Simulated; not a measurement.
## H$_{2}$O: geometry relaxation

- system: H$_{2}$O
- method: RKS r2SCAN0-D4/def2-SVPD

Figures and captions count atoms from 1; the log counts them from 0 in places.

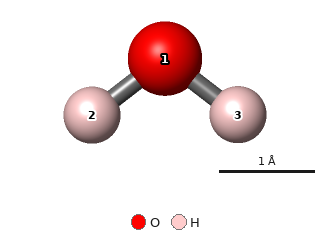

**Figure 1.** The input geometry (ball-and-stick view, seen on its broad side; atoms are numbered from 1 in the order of the input). Bond lengths as drawn: H–O 0.97 Å.

### Input file
```yaml
crystal:
  periodic: [false, false, false]
  atoms:
    - { symbol: O, position_ang: [0.0, 0.0, -0.00315] }
    - { symbol: H, position_ang: [0.768782, 0.0, 0.591575] }
    - { symbol: H, position_ang: [-0.768782, 0.0, 0.591575] }
basis:
  gaussian: { orbitals: def2-SVPD }
hamiltonian:
  xc: { name: r2SCAN0 }
  dispersion: d4
output:
  forces: true
relax:
  f_tol: 0.003
  max_steps: 120
```

Run as:
```bash
dft run input.yaml --threads 1 --pin off --max-ram 2560MiB --backend cpu --events-out ev --progress --plain --runs-dir out
```

### Output
```
The last accepted step is kept in [file] (removed where the run ends without a failure and the disk answers)
Engine: dft, aarch64-unknown-linux-gnu
Functional definition: r2SCAN0
  parameter a = 0.25
  parameter k0 = 0.174
  parameter k1 = 0.065
  parameter a1 = 4.9479
  exchange = (1 - a)*r2scan_x(k0 = k0, k1 = k1, a1 = a1) + a*exact_x
  correlation = r2scan_c
313 factors; their error is unknown
mean field evaluation 1: about -2073.3980 eV, gradient 4.5e1 eV
mean field evaluation 2: about -2069.4169 eV, gradient 6.4e1 eV
mean field evaluation 4: about -2076.8744 eV, gradient 1.2e-1 eV
mean field evaluation 8: about -2076.8849 eV, gradient 1.3e-1 eV
mean field -2076.88487715 eV, -76.3241114721 hartree, gradient 1.3e-5 eV, S^2 0.000000; 0 other end points of the search recorded, 0 dependent functions left out
the calculation of the forces begins
reference -2076.88488524 eV, -76.3241117694 hartree; 5, 5 occupied and 34, 34 virtual orbitals, 313 factors
relax step   1: F+E_penalty+E_count = -2076.88629463 eV  Δ(F+E_penalty+E_count) = +0.000e0 eV  max|allowed force component| = 1.002e0 eV/Å  Δτ_max = 0.0000 Å  (23 SCF iters, accepted)
these checks for a lower state are left out or cut short: starts, cluster_reference, orbital_swaps, neighbouring_geometries, increment
313 factors; their error is unknown
mean field evaluation 16: about -2076.8843 eV, gradient 1.2e0 eV
mean field -2076.89731958 eV, -76.3245687232 hartree, gradient 5.0e-6 eV, S^2 0.000000; 0 other end points of the search recorded, 0 dependent functions left out
the calculation of the forces begins
reference -2076.89732767 eV, -76.3245690204 hartree; 5, 5 occupied and 34, 34 virtual orbitals, 313 factors
relax step   2: F+E_penalty+E_count = -2076.89872469 eV  Δ(F+E_penalty+E_count) = -1.243e-2 eV  max|allowed force component| = 2.798e-1 eV/Å  Δτ_max = 0.0100 Å  (27 SCF iters, accepted)
these checks for a lower state are left out or cut short: starts, cluster_reference, orbital_swaps, neighbouring_geometries, increment
313 factors; their error is unknown
mean field -2076.89809016 eV, -76.3245970412 hartree, gradient 5.0e-6 eV, S^2 0.000000; 0 other end points of the search recorded, 0 dependent functions left out
the calculation of the forces begins
reference -2076.89809825 eV, -76.3245973385 hartree; 5, 5 occupied and 34, 34 virtual orbitals, 313 factors
relax step   3: F+E_penalty+E_count = -2076.89949114 eV  Δ(F+E_penalty+E_count) = -7.664e-4 eV  max|allowed force component| = 3.604e-2 eV/Å  Δτ_max = 0.0027 Å  (26 SCF iters, accepted)
these checks for a lower state are left out or cut short: starts, cluster_reference, orbital_swaps, neighbouring_geometries, increment
313 factors; their error is unknown
mean field evaluation 32: about -2076.8880 eV, gradient 2.0e-1 eV
mean field -2076.89817776 eV, -76.3246002604 hartree, gradient 5.0e-6 eV, S^2 0.000000; 0 other end points of the search recorded, 0 dependent functions left out
the calculation of the forces begins
reference -2076.89818585 eV, -76.3246005578 hartree; 5, 5 occupied and 34, 34 virtual orbitals, 313 factors
relax step   4: F+E_penalty+E_count = -2076.89957798 eV  Δ(F+E_penalty+E_count) = -8.685e-5 eV  max|allowed force component| = 7.240e-4 eV/Å  Δτ_max = 0.0020 Å  (27 SCF iters, accepted)
```

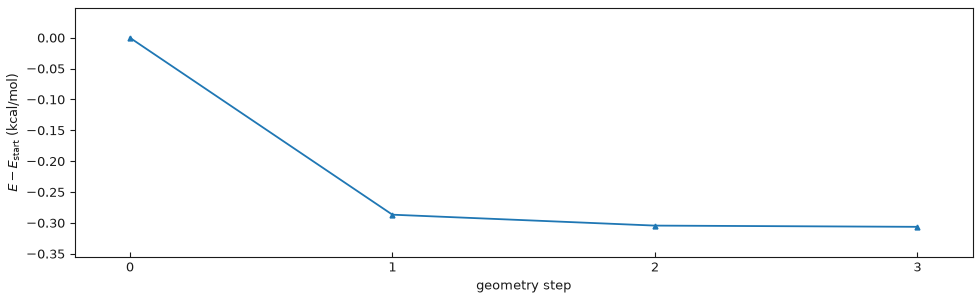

**Figure 2.** Progress of the relaxation, step by step (the first geometry is step 0 here and step 1 in the log). Over 3 geometry steps the energy falls by 0.31 kcal/mol. Largest force component: 1 eV/Å at the start, 0.00072 eV/Å at the end. The largest moves after the best rigid fit, 0.010 Å, are those of H2 and H3. Largest moves by element: H 0.010 Å, O 0.009 Å. Distances before and after: O1–H2 0.972 → 0.956 Å. (Atoms are counted from 1 in the order of the input.)

```
313 factors; their error is unknown
mean field -2076.89817776 eV, -76.3246002604 hartree, gradient 8.7e-6 eV, S^2 0.000000; 1 other end points of the search recorded, 0 dependent functions left out
the calculation of the forces begins
reference -2076.89818585 eV, -76.3246005578 hartree; 5, 5 occupied and 34, 34 virtual orbitals, 313 factors
Total energy: -2076.89958607 eV, -76.3246520151 hartree
Atom 0 at     0.000000    -0.000000     0.006263 Å, force    -0.000000     0.000000     0.000229 eV/Å
Atom 1 at     0.759497     0.000000     0.586868 Å, force     0.000724     0.000000    -0.000115 eV/Å
Atom 2 at    -0.759497     0.000000     0.586868 Å, force    -0.000724    -0.000000    -0.000115 eV/Å
Dipole moment:     0.000000     0.000000     0.399038 e Å
```

### Trajectory as extended XYZ (Å, eV, eV/Å), 4 frames, from step=1 to step=4
```
3
Properties=species:S:1:pos:R:3:forces:R:3 step=1 energy=-2076.88629
O     0.0000    0.0000   -0.0032    0.0000   0.0000   1.0019
H     0.7688    0.0000    0.5916   -0.6443   0.0000  -0.5010
H    -0.7688    0.0000    0.5916    0.6443   0.0000  -0.5010
3
Properties=species:S:1:pos:R:3:forces:R:3 step=2 energy=-2076.89873
O     0.0000    0.0000    0.0020    0.0000   0.0000   0.2798
H     0.7591    0.0000    0.5890   -0.1178   0.0000  -0.1399
H    -0.7591    0.0000    0.5890    0.1178   0.0000  -0.1399
3
Properties=species:S:1:pos:R:3:forces:R:3 step=3 energy=-2076.89949
O     0.0000    0.0000    0.0046    0.0000   0.0000   0.0360
H     0.7577    0.0000    0.5877    0.0231   0.0000  -0.0180
H    -0.7577    0.0000    0.5877   -0.0231   0.0000  -0.0180
3
Properties=species:S:1:pos:R:3:forces:R:3 step=4 energy=-2076.89958
O     0.0000    0.0000    0.0063    0.0000   0.0000   0.0002
H     0.7595    0.0000    0.5869    0.0007   0.0000  -0.0001
H    -0.7595    0.0000    0.5869   -0.0007   0.0000  -0.0001
```

### Summary

- outcome: converged
- total energy: −2076.8996 eV
- mean-field energy: −2076.8982 eV
- largest force (length of the vector) at the end: 0.001 eV/Å
- hardware: 1 thread of Arm Neoverse V2, 24 GiB of memory available, shared host
- wall time: 2.5 s
- peak memory: 0.086 GiB
